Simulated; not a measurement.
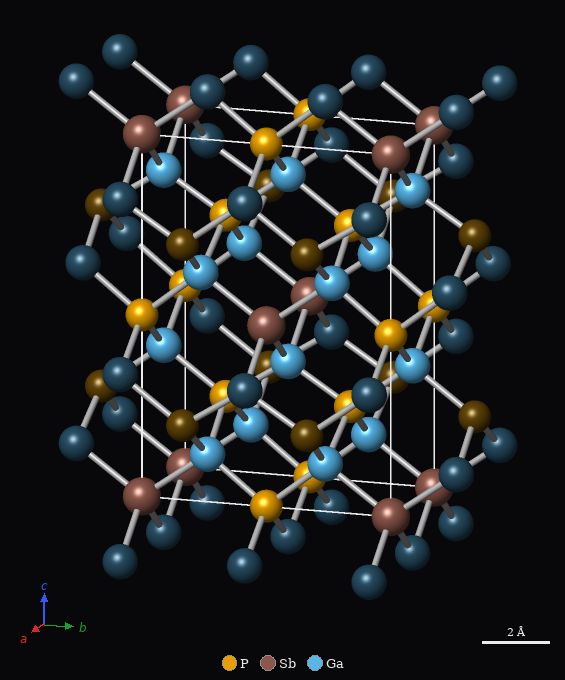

Structure drawing (ball-and-stick), viewed slightly off an axis. The parallelepiped is the conventional unit cell. The bonded neighbours beyond the faces are included, in fainter colours.

Ga$_{4}$SbP$_{3}$, space group Amm2 (No. 38), a = 3.976 Å, b = 7.962 Å, c = 11.257 Å, α = 90.00°, β = 90.00°, γ = 90.00°. Starting structure: a structure type filled with these elements by a generator (whether the compound takes this form wasn't checked). Earlier steps of the study may have refined or changed the cell and positions. It was run through an electronic-structure code as a DFT input.

This one geometry was computed with an electronic-structure code (DFT, plane waves, PAW) at three levels of theory: HSE06, PBE and r2SCAN. It was relaxed beforehand with r2SCAN.

> Which level gives the highest pressure at this volume, and what does that say about its equilibrium volume?

Highest: PBE (2.3 GPa), which points to the largest equilibrium volume. Lowest, with the smallest volume: HSE06 (0.4 GPa) and r2SCAN (0.0 GPa). Levels within 0.5 GPa of each other can't be told apart.

> How does the band gap change with the level of theory?

PBE: a gap of 0.10 eV, direct; r2SCAN: a gap of 0.46 eV, direct; HSE06: a gap of 0.86 eV, direct.

> Collect the results in a table.

| level | cutoff (eV) | k-mesh of the run's cell | gap (eV) | pressure (GPa) |
| --- | --- | --- | --- | --- |
| HSE06 | 420 | 4×2×2 | 0.86 | 0.4 |
| PBE | 420 | 6×4×4 | 0.10 | 2.3 |
| r2SCAN | 500 | 6×4×4 | 0.46 | 0.0 |

Gaps are taken on the k-mesh, the band path or extra points of each run.

Wall-clock times with 8 atoms in the input: r2SCAN single point, 20 s; PBE band structure, 25 s; HSE06 single point, 1.7 min. They ran on 4 threads of Arm Neoverse V1. Launch command: `dft run input.yaml --threads 4 --pin off --max-ram 6451MiB --backend cpu --events-out ev --progress --plain --runs-dir out`. Each time covers all that its run computed. The hosts were shared, and the program was a development build.
